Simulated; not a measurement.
## Electronic structure of CH5NSi···HF in real space

The calculation's input:

```
crystal:
  periodic: [false, false, false]
  atoms:
    - {symbol: Si, position_ang: [-0.377003, 0.563122, -0.023078]}
    - {symbol: F, position_ang: [1.913207, 0.258242, -0.653594]}
    - {symbol: N, position_ang: [-0.421108, 0.354270, -1.621167]}
    - {symbol: H, position_ang: [1.207922, 0.212504, -1.349820]}
    - {symbol: H, position_ang: [-0.541844, 1.859413, 0.691361]}
    - {symbol: C, position_ang: [-0.291246, -0.872670, 1.121586]}
    - {symbol: H, position_ang: [-0.650706, 1.116603, -2.243327]}
    - {symbol: H, position_ang: [0.462084, -0.701786, 1.893886]}
    - {symbol: H, position_ang: [-0.044370, -1.778586, 0.567223]}
    - {symbol: H, position_ang: [-1.256936, -1.011111, 1.616931]}
basis:
  gaussian: {orbitals: def2-TZVPP}
hamiltonian: {xc: pbe0, dispersion: d4}
output: {orbitals: {seedname: orbitals}}
```

Command:

```sh
dft run in.yaml --threads 4 --pin off --events-out ev --progress --plain --max-ram 9574MiB
```

A transition-state structure; geometry: PBE0-D4/def2-TZVP.

All numbers below come from an electronic-structure code, RKS PBE0-D4/def2-TZVPP.

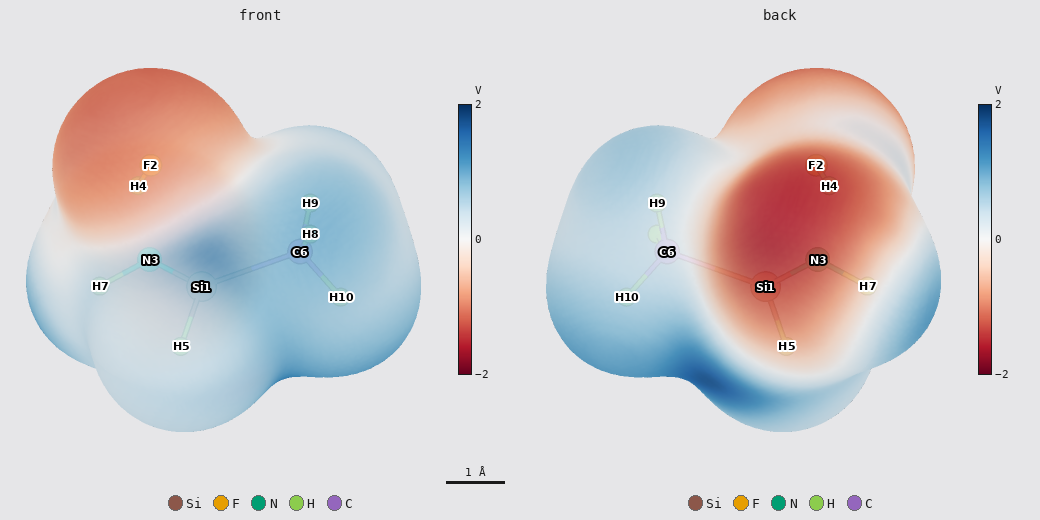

Figure 1. The molecular electrostatic potential painted on the density surface at 0.001 e/bohr³, seen from the front and from behind; the colour scale runs from red (negative) to blue (positive).

Describe the electrostatic potential map.

The most negative region (about −1.5 V) lies over N3, the most positive (about +1.6 V) over Si1. N3 is a likely acceptor of a hydrogen bond.

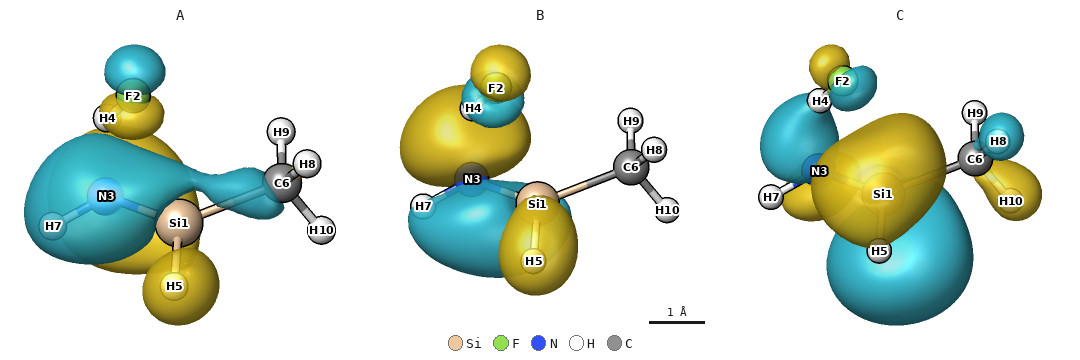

Figure 2. Three frontier orbitals at ±0.1 Å⁻³ᐟ² (yellow and cyan are the two phases), in no order.

Order the three orbitals by energy and name them.

B is the HOMO−1 (−7.97 eV). Its weight (Hirshfeld) is mainly on N3 (about 60 %), Si1 (about 15 %) and F2 (about 5 %). A is the HOMO (−7.46 eV). Its weight (Hirshfeld) is mainly on N3 (about 65 %) and Si1 (about 15 %). C is the LUMO (−1.11 eV). Its weight (Hirshfeld) is mainly on Si1 (about 60 %), N3 (about 15 %), H5 (about 10 %) and C6 (about 5 %).

What is the HOMO–LUMO gap?

6.35 eV between the orbital energies.

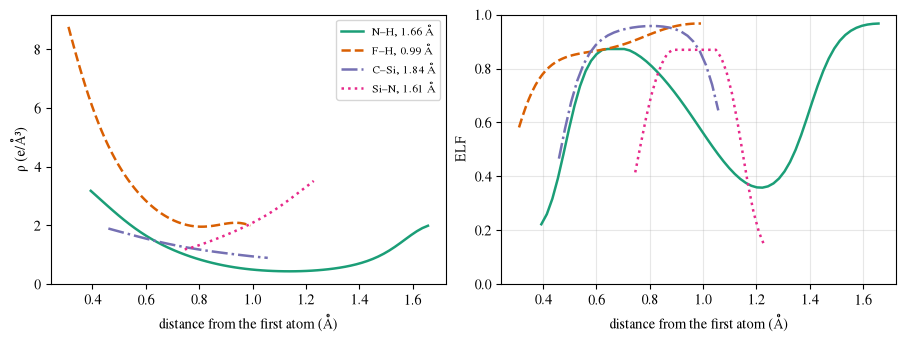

Figure 3. Total electron density and electron localisation function along straight lines between neighbouring atoms. The curves leave out the atomic cores.

What can be read from the curves?

N3···H4 (1.66 Å): the density falls to about 0.44 e/Å³ on the way; the ELF climbs to about 0.85 towards the hydrogen, as it does in any bond to H (by its geometry a hydrogen bond between the two molecules, with no shared pair).
F–H (0.99 Å): ρ at the midpoint is about 4.1 e/Å³; the ELF climbs to about 0.95 towards the hydrogen; a covalent bond by its length.
C–Si (1.84 Å): the density is about 1 e/Å³ at the midpoint; the ELF peaks at about 0.95 between the atoms: localised, covalent bonding.
Si–N (1.61 Å): ρ at the midpoint is about 1.3 e/Å³; the ELF peaks at about 0.85 between the atoms: a short, strongly polar bond.

Timing: the PBE0-D4/def2-TZVPP run behind this (10 atoms in its input) took 2.9 s of wall time on 4 threads of Arm Neoverse V1. The host was shared, and the program was a development build.
